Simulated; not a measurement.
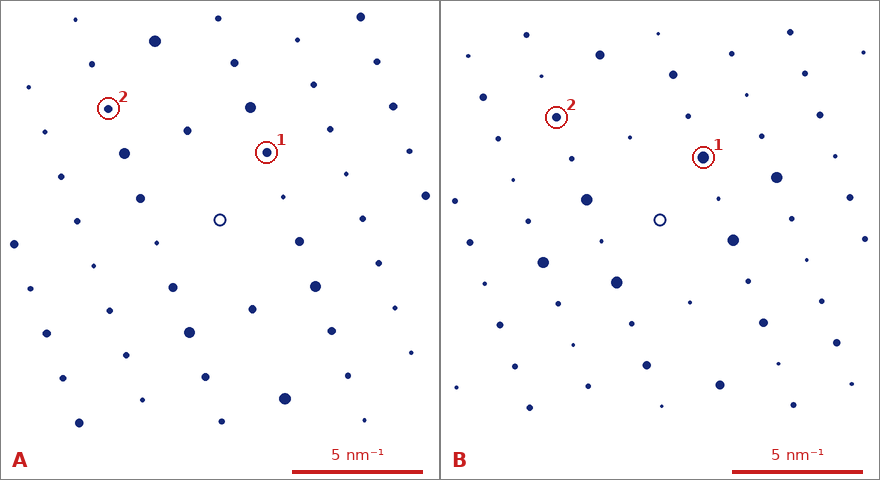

Kinematic electron diffraction patterns (120 kV, B = 0.5 Å², same scale) along [110] of the run's own cell, for the start and the end of one relaxation of PdBr with DFT PBE, scalar-relativistic, plane waves, PAW. k mesh 8×8×8. The start is a generated model structure, and the relaxation ends in the nearest stationary point of its symmetry, not necessarily the ground state. Spot 1 is -1 1 1 and spot 2 is 1 -1 3 in both.

Start structure:

```
CELL_PARAMETERS angstrom
5.45133 0.00000 0.00000
0.00000 5.45133 0.00000
0.00000 0.00000 5.45133
ATOMIC_POSITIONS crystal
Pd 0.13400 0.13400 0.13400
Pd 0.36600 0.86600 0.63400
Pd 0.63400 0.36600 0.86600
Pd 0.86600 0.63400 0.36600
Br 0.84450 0.84450 0.84450
Br 0.65550 0.15550 0.34450
Br 0.34450 0.65550 0.15550
Br 0.15550 0.34450 0.65550
```

> Which pattern belongs to the start structure, and which to the relaxed one?

A is the start: its cell gives d(1) = 3.147 Å, d(2) = 1.644 Å and an angle of 80.0°. B is the relaxed structure, with d(1) = 3.405 Å (+8.2 %), d(2) = 1.778 Å (+8.2 %) and 80.0°.

> Name reflections whose intensity changes strongly on relaxation.

2 -2 0 goes from 1.4 to 92 % of the strongest spot; 0 0 2 goes from 27 to 0.51 % of the strongest spot; 1 -1 -2 goes from 82 to 3.5 % of the strongest spot.

> Summarise the relaxation behind the change.

The volume changed by +26.6 % to 25.63 Å³ an atom; with the mean shift removed, the atoms moved by up to 1.06 Å relative to the cell; the space group stayed P2_13 (No. 198); the free energy fell by 200 meV an atom. Relaxed cell: a = 5.897 Å, b = 5.897 Å, c = 5.897 Å, α = 90.00°, β = 90.00°, γ = 90.00°.

Time and hardware: the PBE cell relaxation behind this (8 atoms in its input) needed 4.4 min on one thread of Intel Xeon 6975P-C (Granite Rapids), with a peak memory of 0.7 GiB. Launch command: `dft run input.yaml --threads 1 --pin off --max-ram 2560MiB --backend cpu --events-out ev --progress --plain --runs-dir out`. The host was shared, and the program was a development build.
